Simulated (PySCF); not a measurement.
# C3H7FOSi: one change and its effect

System: C3H7FOSi.
Method of the first run: GIAO PBE0/STO-3G NMR shielding, non-relativistic, gas phase (PySCF 2.14.0).

The geometry comes from this level: PBE0-D3(BJ)/def2-SVP. Text and figures count atoms from 1; the logs count them from 0 in places.

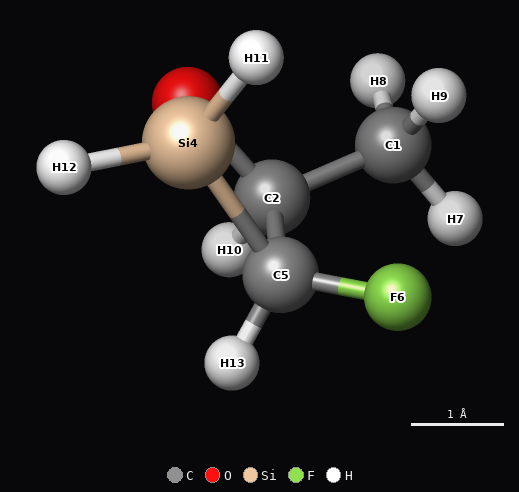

The structure (ball-and-stick view, seen at an oblique angle; atoms are numbered from 1 in the order of the input).

## Input file, the first run
```
{"job": {"kind": "nmr", "xc": "PBE0", "basis": "STO-3G", "pop": true}, "charge": 0, "multiplicity": 1}
C      1.364407    -0.134416    -0.054260
C      0.239407     0.741737     0.439069
O     -0.325389     0.242546     1.671108
Si    -1.816698    -0.177319     0.992107
C     -1.015206     0.725517    -0.480946
F     -0.844870     0.075872    -1.675574
H      1.801795     0.277665    -0.975595
H      2.146090    -0.194546     0.716265
H      1.008933    -1.152212    -0.270637
H      0.608185     1.767150     0.618665
H     -2.050838    -1.641293     0.825672
H     -2.986128     0.443216     1.679667
H     -1.390288     1.742499    -0.683502
```

The first line tells a small driver script what to run in PySCF; the rest is the geometry in Å.

Command:
```bash
OMP_NUM_THREADS=1 python <driver script> task.json out
```

Hardware: 1 CPU thread, shared host.

## Output (the first run)
```
coarse grid: 11400 points
cycle   1  E = -575.3262537073  dE =  6.516e-01  |g| = 6.250e-01  |ddm| = 4.434e+00
cycle   2  E = -575.2230894356  dE =  1.032e-01  |g| = 9.169e-01  |ddm| = 2.254e+00
cycle   3  E = -575.4735588288  dE = -2.505e-01  |g| = 5.528e-02  |ddm| = 1.309e+00
cycle   4  E = -575.4744511016  dE = -8.923e-04  |g| = 2.779e-02  |ddm| = 1.334e-01
cycle   5  E = -575.4747220373  dE = -2.709e-04  |g| = 3.594e-03  |ddm| = 4.557e-02
cycle   6  E = -575.4747261345  dE = -4.097e-06  |g| = 9.130e-04  |ddm| = 6.569e-03
final grid: 105968 points
cycle   7  E = -575.4294667267  dE = -3.944e-06  |g| = 5.373e-03  |ddm| = 1.505e-02
cycle   8  E = -575.4294641683  dE =  2.558e-06  |g| = 6.115e-03  |ddm| = 1.509e-02
cycle   9  E = -575.4294754130  dE = -1.124e-05  |g| = 3.333e-04  |ddm| = 8.273e-03
cycle  10  E = -575.4294754505  dE = -3.750e-08  |g| = 2.305e-05  |ddm| = 5.212e-04
cycle  11  E = -575.4294754506  dE = -1.867e-10  |g| = 1.471e-05  |ddm| = 6.786e-05
converged SCF energy = -575.4294754506

GIAO shielding tensors (ppm)
atom      isotropic    diamagn.    paramagn.     s11        s22        s33       span
  0 C      216.209     245.785     -29.577    209.821    211.470    227.336     17.515
  1 C      164.598     247.908     -83.311    127.506    159.212    207.076     79.570
  2 O      400.796     377.604      23.192    331.332    369.811    501.245    169.913
  3 Si     509.307     868.603    -359.296    430.581    480.486    616.854    186.273
  4 C      169.276     252.529     -83.253    133.732    168.560    205.536     71.805
  5 F      441.685     455.135     -13.450    378.160    442.934    503.959    125.799
  6 H       31.792      30.564       1.228     26.614     28.880     39.882     13.268
  7 H       31.554      29.996       1.558     26.347     28.235     40.080     13.733
  8 H       31.544      32.031      -0.487     26.862     30.452     37.318     10.456
  9 H       30.060      31.212      -1.152     26.277     27.834     36.069      9.792
 10 H       29.442      31.248      -1.806     26.011     26.848     35.467      9.456
 11 H       29.602      30.092      -0.490     26.265     26.401     36.140      9.875
 12 H       30.128      30.575      -0.447     25.982     28.797     35.605      9.623
```

The input of the second run differs as follows (lines with − go, lines with + come):
```diff
-"basis": "STO-3G"
+"basis": "cc-pVDZ"
```

How does the second run compare with the first run?

The total energy of the second run is 4532.6 kcal/mol lower, which measures the change of settings and not a stability. The HOMO goes from −3.80 to −7.72 eV. The LUMO goes from 5.61 to −0.04 eV. The dipole moment goes from 0.92 to 0.82 D. Of all shieldings, the largest change is that of O3, by −115.3 ppm. The SCF takes 14 iterations against 11. The basis functions go from 41 to 123.

## Output (the second run)
```
coarse grid: 11400 points
cycle   1  E = -582.5242686482  dE =  7.282e-01  |g| = 7.849e-01  |ddm| = 6.312e+00
cycle   2  E = -582.3095899699  dE =  2.147e-01  |g| = 1.314e+00  |ddm| = 2.791e+00
cycle   3  E = -582.6385682841  dE = -3.290e-01  |g| = 1.247e-01  |ddm| = 1.781e+00
cycle   4  E = -582.6412300461  dE = -2.662e-03  |g| = 5.694e-02  |ddm| = 2.444e-01
cycle   5  E = -582.6418242679  dE = -5.942e-04  |g| = 1.071e-02  |ddm| = 8.194e-02
cycle   6  E = -582.6418429409  dE = -1.867e-05  |g| = 4.103e-03  |ddm| = 2.013e-02
cycle   7  E = -582.6418467040  dE = -3.763e-06  |g| = 3.379e-04  |ddm| = 6.552e-03
final grid: 105968 points
cycle   8  E = -582.6525656678  dE = -1.323e-05  |g| = 1.005e-02  |ddm| = 4.804e-02
cycle   9  E = -582.6525381873  dE =  2.748e-05  |g| = 1.560e-02  |ddm| = 3.433e-02
cycle  10  E = -582.6525870863  dE = -4.890e-05  |g| = 1.265e-03  |ddm| = 2.014e-02
cycle  11  E = -582.6525874391  dE = -3.527e-07  |g| = 2.353e-04  |ddm| = 2.238e-03
cycle  12  E = -582.6525874488  dE = -9.795e-09  |g| = 9.180e-05  |ddm| = 4.089e-04
cycle  13  E = -582.6525874503  dE = -1.429e-09  |g| = 1.938e-05  |ddm| = 1.325e-04
cycle  14  E = -582.6525874504  dE = -7.594e-11  |g| = 4.332e-06  |ddm| = 3.782e-05
converged SCF energy = -582.6525874504

GIAO shielding tensors (ppm)
atom      isotropic    diamagn.    paramagn.     s11        s22        s33       span
  0 C      176.062     246.520     -70.458    161.680    176.353    190.153     28.473
  1 C      111.918     247.858    -135.940     77.775    102.434    155.545     77.769
  2 O      285.525     391.748    -106.223    257.547    286.321    312.706     55.159
  3 Si     398.577     882.183    -483.607    345.251    369.270    481.209    135.958
  4 C      109.143     240.897    -131.754     71.317    105.030    151.081     79.763
  5 F      427.678     472.481     -44.804    356.892    426.628    499.514    142.622
  6 H       30.149      29.806       0.343     26.139     27.896     36.411     10.272
  7 H       29.884      28.985       0.898     26.636     27.544     35.470      8.834
  8 H       29.704      31.480      -1.776     26.431     29.018     33.664      7.233
  9 H       26.391      30.826      -4.435     23.963     25.502     29.707      5.744
 10 H       25.465      29.608      -4.143     22.693     23.779     29.922      7.230
 11 H       25.672      28.657      -2.985     22.971     23.614     30.432      7.461
 12 H       26.007      28.986      -2.979     22.657     25.910     29.455      6.797
```

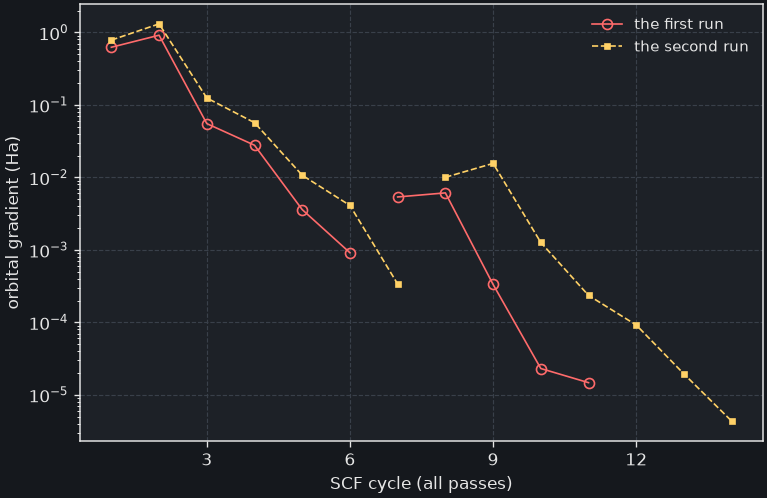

Convergence of the two runs: orbital gradient against the SCF cycle. A break in a curve parts two SCF passes (coarse and final grid). The first run takes 11 cycles in all, and the second run takes 14.

## The two runs side by side

| quantity | the first run | the second run |
| --- | --- | --- |
| outcome | converged | converged |
| total energy (hartree) | −575.429475 | −582.652587 |
| HOMO (eV) | −3.80 | −7.72 |
| LUMO (eV) | 5.61 | −0.04 |
| dipole moment (D) | 0.92 | 0.82 |
| shielding of C1 (ppm) | 216.2 | 176.1 |
| shielding of C2 (ppm) | 164.6 | 111.9 |
| shielding of O3 (ppm) | 400.8 | 285.5 |
| shielding of Si4 (ppm) | 509.3 | 398.6 |
| shielding of C5 (ppm) | 169.3 | 109.1 |
| shielding of F6 (ppm) | 441.7 | 427.7 |
| shielding of H13 (ppm) | 30.1 | 26.0 |
| SCF iterations | 11 | 14 |
| basis functions | 41 | 123 |
| wall time (shared host) | 5.6 s | 18 s |

Hardware for the timed runs behind this: one thread of Arm Neoverse N1. The machines were shared with other jobs.
